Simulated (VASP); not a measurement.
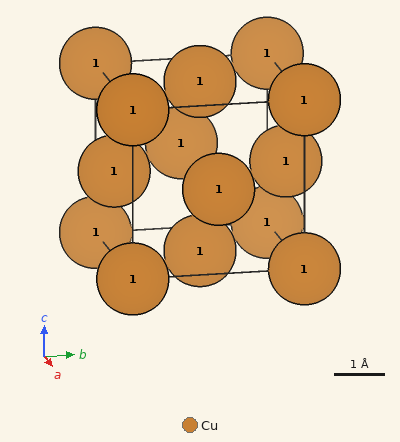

Figure 1. The structure as given in the input (spheres-only view of the cell 4 times as large as that of the calculation, set on its symmetry axes, seen slightly off an axis; atoms are numbered from 1 in the order of the input).

# Potential calculation of Cu

The run: potential calculation of Cu (Fm-3m, 1 atom in the cell). Method and program: Kohn-Sham DFT of a periodic cell, PBEsol, VASP PAW PBE potentials, recommended, no spin polarisation (VASP 6.6.1).

The structure was built on a prototype by a generator; it need not be a known phase.

## OSZICAR
```
N       E                     dE             d eps       ncg     rms          rms(c)
DAV:   1     0.354296619745E+02    0.35430E+02   -0.57255E+03  4736   0.207E+03
DAV:   2    -0.496515426814E+01   -0.40395E+02   -0.38282E+02  4637   0.198E+02
DAV:   3    -0.540276497179E+01   -0.43761E+00   -0.43618E+00  5463   0.299E+01
DAV:   4    -0.540579483325E+01   -0.30299E-02   -0.30296E-02  5587   0.221E+00
DAV:   5    -0.540582734375E+01   -0.32511E-04   -0.32511E-04  5670   0.187E-01    0.841E+00
RMM:   6    -0.468912585000E+01    0.71670E+00   -0.63118E+00  5387   0.629E+01    0.463E+00
RMM:   7    -0.432183665019E+01    0.36729E+00   -0.10850E+00  5339   0.272E+01    0.110E+00
RMM:   8    -0.431126619403E+01    0.10570E-01   -0.40115E-02  5576   0.254E+00    0.326E-01
RMM:   9    -0.430928698737E+01    0.19792E-02   -0.96531E-03  5546   0.259E+00    0.330E-02
RMM:  10    -0.430943129672E+01   -0.14431E-03   -0.13142E-03  5764   0.527E-01    0.158E-02
RMM:  11    -0.430944082959E+01   -0.95329E-05   -0.16235E-04  5640   0.305E-01    0.363E-02
RMM:  12    -0.430942749258E+01    0.13337E-04   -0.67459E-05  6032   0.152E-01    0.213E-03
RMM:  13    -0.430943008659E+01   -0.25940E-05   -0.21081E-05  5851   0.559E-02    0.398E-03
RMM:  14    -0.430943026602E+01   -0.17943E-06   -0.15122E-06  5178   0.181E-02    0.387E-03
RMM:  15    -0.430943009285E+01    0.17317E-06   -0.26333E-07  3630   0.677E-03    0.255E-03
RMM:  16    -0.430942987413E+01    0.21872E-06   -0.92053E-08  3179   0.641E-03    0.854E-04
RMM:  17    -0.430942988097E+01   -0.68451E-08   -0.18012E-08  2896   0.205E-03
   1 F= -.43094299E+01 E0= -.43094793E+01  d E =0.148302E-03
```

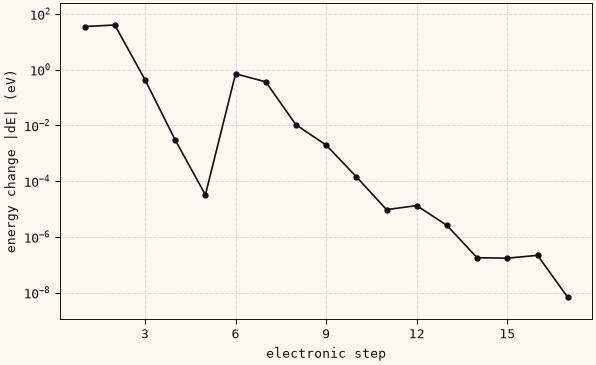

Figure 2. Convergence of the self-consistent field: energy change |dE| against the electronic step. It takes 17 electronic steps. The density is held fixed in the first few steps, and dE rises again when its update begins.

## Parts of OUTCAR
```
PREC = Accurate
   ENCUT = 520
   EDIFF = 1E-7
   ISMEAR = 1
   LREAL = False
   LASPH = True
   NELM = 80
   ISIF = 2
   GGA = PS

 ion  position               nearest neighbor table
   1  0.000  0.000  0.000-

  LATTYP: Found a face centered cubic cell.
 ALAT       =     3.5688481472

  Lattice vectors:

 A1 = (   0.0000000000,   1.7844240736,   1.7844240736)
 A2 = (   1.7844240736,   0.0000000000,   1.7844240736)
 A3 = (   1.7844240736,   1.7844240736,   0.0000000000)

Analysis of symmetry for initial positions (statically):
=====================================================================
 Subroutine PRICEL returns:
 Original cell was already a primitive cell.

 Routine SETGRP: Setting up the symmetry group for a
 face centered cubic supercell.

 Subroutine GETGRP returns: Found 48 space group operations
 (whereof 48 operations were pure point group operations)
 out of a pool of 48 trial point group operations.

The static configuration has the point symmetry O_h .

Analysis of symmetry for dynamics (positions and initial velocities):
=====================================================================
 Subroutine PRICEL returns:
 Original cell was already a primitive cell.

 Routine SETGRP: Setting up the symmetry group for a
 face centered cubic supercell.

 Subroutine GETGRP returns: Found 48 space group operations
 (whereof 48 operations were pure point group operations)
 out of a pool of 48 trial point group operations.

The dynamic configuration has the point symmetry O_h .

 Subroutine INISYM returns: Found 48 space group operations
 (whereof 48 operations are pure point group operations),
 and found     1 'primitive' translations

----------------------------------------------------------------------------------------

                                     Primitive cell

  volume of cell :      11.3638

  direct lattice vectors                    reciprocal lattice vectors
     0.000000000  1.784424074  1.784424074    -0.280202452  0.280202452  0.280202452
     1.784424074  0.000000000  1.784424074     0.280202452 -0.280202452  0.280202452
     1.784424074  1.784424074  0.000000000     0.280202452  0.280202452 -0.280202452

  length of vectors
     2.523556726  2.523556726  2.523556726     0.485324882  0.485324882  0.485324882

  position of ions in fractional coordinates (direct lattice)
     0.000000000  0.000000000  0.000000000

  ion indices of the primitive-cell ions
   primitive index   ion index
                 1           1

----------------------------------------------------------------------------------------

 KPOINTS: Automatic mesh

Automatic generation of k-mesh.
 Grid dimensions read from file:
 generate k-points for:   20   20   20

 Generating k-lattice:

  Cartesian coordinates                     Fractional coordinates (reciprocal lattice)
    -0.014010123  0.014010123  0.014010123     0.050000000  0.000000000  0.000000000
     0.014010123 -0.014010123  0.014010123     0.000000000  0.050000000  0.000000000
     0.014010123  0.014010123 -0.014010123     0.000000000  0.000000000  0.050000000

  Length of vectors
     0.024266244  0.024266244  0.024266244

  Shift w.r.t. Gamma in fractional coordinates (k-lattice)
     0.000000000  0.000000000  0.000000000

 Subroutine IBZKPT returns following result:
 ===========================================

 Found    256 irreducible k-points:

 Following reciprocal coordinates:
            Coordinates               Weight
  0.000000  0.000000  0.000000      1.000000
  0.050000  0.000000  0.000000      8.000000
  0.100000  0.000000  0.000000      8.000000
  0.150000  0.000000  0.000000      8.000000
  0.200000  0.000000  0.000000      8.000000
  0.250000  0.000000  0.000000      8.000000
  0.300000  0.000000  0.000000      8.000000
  0.350000  0.000000  0.000000      8.000000
  0.400000  0.000000  0.000000      8.000000
  0.450000  0.000000  0.000000      8.000000
  0.500000  0.000000  0.000000      4.000000
  0.050000  0.050000  0.000000      6.000000
  0.100000  0.050000  0.000000     24.000000
  0.150000  0.050000  0.000000     24.000000
  0.200000  0.050000  0.000000     24.000000
  0.250000  0.050000  0.000000     24.000000
  0.300000  0.050000  0.000000     24.000000
  0.350000  0.050000  0.000000     24.000000
  0.400000  0.050000  0.000000     24.000000
  0.450000  0.050000  0.000000     24.000000
  0.500000  0.050000  0.000000     24.000000
 -0.450000  0.050000  0.000000     24.000000
 -0.400000  0.050000  0.000000     24.000000
 -0.350000  0.050000  0.000000     24.000000
 [... further k-points ...]
   k-points           NKPTS =    256   k-points in BZ     NKDIM =    256   number of bands    NBANDS=      9
   number of dos      NEDOS =    301   number of ions     NIONS =      1
   total plane-waves  NPLWV =   8000
   dimension x,y,z NGX =    20 NGY =   20 NGZ =   20
   dimension x,y,z NGXF=    40 NGYF=   40 NGZF=   40
   ions per type =               1
   NGX,Y,Z   is equivalent  to a cutoff of  13.18, 13.18, 13.18 a.u.
   NGXF,Y,Z  is equivalent  to a cutoff of  26.35, 26.35, 26.35 a.u.
 SYSTEM =  unknown system
   PREC   = accura    normal or accurate (medium, high low for compatibility)
   ISTART =      0    job   : 0-new  1-cont  2-samecut
   ICHARG =      2    charge: 1-file 2-atom 10-const
   ISPIN  =      1    spin polarized calculation?
   LNONCOLLINEAR =      F non collinear calculations
   LSORBIT =      F    spin-orbit coupling
   LASPH  =      T    aspherical Exc in radial PAW
   ENCUT  =  520.0 eV  38.22 Ry    6.18 a.u.   4.69  4.69  4.69*2*pi/ulx,y,z
   NELM   =     80;   NELMIN=  2; NELMDL= -5     # of ELM steps
   EDIFF  = 0.1E-06   stopping-criterion for ELM
   LREAL  =      F    real-space projection
   EDIFFG = 0.1E-05   stopping-criterion for IOM
   NSW    =      0    number of steps for IOM
   IBRION =     -1    ionic relax: 0-MD 1-quasi-New 2-CG
   NFREE  =      0    steps in history (QN), initial steepest desc. (CG)
   ISIF   =      2    stress and relaxation
   ISYM   =      2    0-nonsym 1-usesym 2-fastsym
   POTIM  = 0.5000    time-step for ionic-motion
   TEBEG  =    0.0;   TEEND  =   0.0 temperature during run
   PSTRESS=    0.0 pullay stress
   NELECT =      11.0000    total number of electrons
   NUPDOWN=      -1.0000    fix difference up-down
   EMIN   =  10.00;   EMAX   =-10.00  energy-range for DOS
   EFERMI =   0.00;   METHOD = LEGACY
   ISMEAR =     1;   SIGMA  =   0.10  broadening in eV -4-tet -1-fermi 0-gaus
   EFERMI_NEDOS =   21; number of points for ismear=-14 and -15
   IALGO  =     68    algorithm
   IMIX   =      4    mixing-type and parameters
     AMIX     =   0.40;   BMIX     =  1.00
     AMIX_MAG =   1.60;   BMIX_MAG =  1.00
  volume/ion in A,a.u.               =      11.36        76.69
  Fermi-wavevector in a.u.,A,eV,Ry     =   1.619438  3.060294 35.682359  2.622579
  Thomas-Fermi vector in A             =   2.713539
   LORBIT       =      0    0 simple, 1 ext, 2 COOP (PROOUT), +10 PAW based schemes
   GGA     = PS    functional components
   LHFCALC =     F    Hartree Fock is set to
   AEXX    =    0.0000 exact exchange contribution
   IVDW    =     0    specifies the selected vdW correction
   LEPSILON=     F    determine dielectric tensor
   LRPA    =     F    only Hartree local field effects (RPA)
 non-spin polarized calculation
 RMM-DIIS sequential band-by-band and
 Methfessel and Paxton  Order N= 1 SIGMA  =   0.10
  energy-cutoff  :      520.00
  volume of cell :       11.36
 maximum number of plane-waves:       331
   NGX =  9   NGY =  9   NGZ =  9

 number of electron      11.0000013 magnetization

 Free energy of the ion-electron system (eV)
  ---------------------------------------------------
  ext. energy  EPLUGINS =         0.00000000
  ---------------------------------------------------
  free energy    TOTEN  =        -4.30942988 eV

  energy without entropy =       -4.30957818  energy(sigma->0) =       -4.30947931

 E-fermi :   7.8447     XC(G=0): -13.1342     alpha+bet :-13.9516

 val. band max:        7.7971900967   @ k =   0.4500   0.3000   0.0000
 cond. band min:       7.8541274437   @ k =   0.5000   0.2500   0.1000
 fundamental gap:      0.0569373471
 Fermi energy:         7.8447003252

 k-point     1 :       0.0000    0.0000    0.0000
  band No.  band energies     occupation
      1      -1.8012      2.00000
      2       4.7402      2.00000
      3       4.7402      2.00000
      4       4.7402      2.00000
      5       5.6236      2.00000
      6       5.6236      2.00000
      7      30.7768      0.00000
      8      33.6925      0.00000
      9      33.6925      0.00000

 k-point     2 :       0.0500    0.0000    0.0000
  band No.  band energies     occupation
      1      -1.7074      2.00000
      2       4.7193      2.00000
      3       4.7588      2.00000
      4       4.7588      2.00000
      5       5.6161      2.00000
      6       5.6161      2.00000
      7      30.3166      0.00000
      8      32.4000      0.00000
      9      33.3825      0.00000

 k-point     3 :       0.1000    0.0000    0.0000
  band No.  band energies     occupation
      1      -1.4287      2.00000
      2       4.6610      2.00000
      3       4.8085      2.00000
      4       4.8085      2.00000
      5       5.5990      2.00000
      6       5.5990      2.00000
      7      28.3599      0.00000
      8      31.6330      0.00000
      9      32.7832      0.00000

 k-point     4 :       0.1500    0.0000    0.0000
  band No.  band energies     occupation
      1      -0.9737      2.00000
      2       4.5798      2.00000
      3       4.8700      2.00000
      4       4.8700      2.00000
      5       5.5907      2.00000
      6       5.5907      2.00000
      7      25.7734      0.00000
      8      31.3669      0.00000
      9      32.1852      0.00000

 k-point     5 :       0.2000    0.0000    0.0000
  band No.  band energies     occupation
      1      -0.3603      2.00000
      2       4.5006      2.00000
      3       4.9112      2.00000
      4       4.9112      2.00000
      5       5.6206      2.00000
      6       5.6206      2.00000
      7      23.1573      0.00000
      8      31.0774      0.00000
      9      31.6686      0.00000

 [... the levels of 18 k-points are left out ...]

 k-point    24 :      -0.3500    0.0500    0.0000
  band No.  band energies     occupation
      1       2.1012      2.00000
      2       4.7697      2.00000
      3       4.8127      2.00000
      4       4.9186      2.00000
      5       5.9555      2.00000
      6       6.2490      2.00000
      7      15.3713      0.00000
      8      28.0863      0.00000
      9      30.4705      0.00000

 [... further k-points ...]

------------------------ aborting loop because EDIFF is reached ----------------------------------------

  FORCE on cell =-STRESS in cart. coord.  units (eV):
  Direction    XX          YY          ZZ          XY          YZ          ZX
  --------------------------------------------------------------------------------------
  -------------------------------------------------------------------------------------
  Total        0.0041680      0.0041680      0.0041680      0.0000000     -0.0000000     -0.0000000
  in kB        0.5876502      0.5876502      0.5876502      0.0000000     -0.0000000     -0.0000000
  external PRESSURE =       0.5876502 kB  Pullay stress =       0.0000000 kB

 VOLUME and BASIS-vectors are now :
 -----------------------------------------------------------------------------
  energy-cutoff  :      520.00
  volume of cell :       11.36
      direct lattice vectors                 reciprocal lattice vectors
     0.000000000  1.784424074  1.784424074    -0.280202452  0.280202452  0.280202452
     1.784424074  0.000000000  1.784424074     0.280202452 -0.280202452  0.280202452
     1.784424074  1.784424074  0.000000000     0.280202452  0.280202452 -0.280202452

 POSITION                                       TOTAL-FORCE (eV/Angst)
 -----------------------------------------------------------------------------------
      0.00000      0.00000      0.00000        -0.000000      0.000000      0.000000
 -----------------------------------------------------------------------------------
    total drift:                               -0.000000     -0.000000     -0.000000

  FREE ENERGIE OF THE ION-ELECTRON SYSTEM (eV)
  ---------------------------------------------------
  free  energy   TOTEN  =        -4.3094298810 eV

  energy  without entropy=       -4.3095781826  energy(sigma->0) =       -4.30947931
```

## CONTCAR
```
Cu
   1.00000000000000
     0.0000000000000000    1.7844240736000001    1.7844240736000001
     1.7844240736000001    0.0000000000000000    1.7844240736000001
     1.7844240736000001    1.7844240736000001    0.0000000000000000
  Cu
     1
Direct
     0.0000000000000000    0.0000000000000000    0.0000000000000000

  0.00000000E+00  0.00000000E+00  0.00000000E+00
```

This output came from the following input.

## INCAR
```
PREC = Accurate
ENCUT = 520
EDIFF = 1E-7
ISMEAR = 1
SIGMA = 0.1
LREAL = False
LASPH = True
NELM = 80
ALGO = Fast
ISIF = 2
LWAVE = False
LCHARG = True
GGA = PS
LVHAR = True
```

## KPOINTS
```
Automatic mesh
0
Gamma
  20 20 20
```

## POSCAR
```
Cu                                      
1.0
    0.0000000000      1.7844240736      1.7844240736
    1.7844240736     -0.0000000000      1.7844240736
    1.7844240736      1.7844240736     -0.0000000000
  Cu            
     1
Direct
     0.0000000000000000    0.0000000000000000    0.0000000000000000
```

Run as:
```bash
cat potpaw_PBE.64/Cu/POTCAR > POTCAR
mpirun -np 1 vasp_std > vasp.out
```

## Key numbers

```json
{"quantity": "outcome", "value": "converged"}
{"quantity": "space group (tolerance 0.01 Å)", "value": "Fm-3m (225)"}
{"quantity": "electrons treated", "value": "11"}
{"quantity": "free energy", "value": "−4.3094 eV"}
{"quantity": "Fermi energy of the self-consistent step", "value": "7.845 eV"}
{"quantity": "gap on the k-point mesh", "value": "none (metallic)"}
{"quantity": "pressure", "value": "0.06 GPa"}
{"quantity": "largest force (length of the vector)", "value": "under 0.001 eV/Å"}
{"quantity": "hardware", "value": "1 thread of AMD EPYC 7571, 64 GiB of memory available, shared host"}
{"quantity": "wall time", "value": "64 s"}
{"quantity": "peak memory", "value": "0.11 GiB"}
```
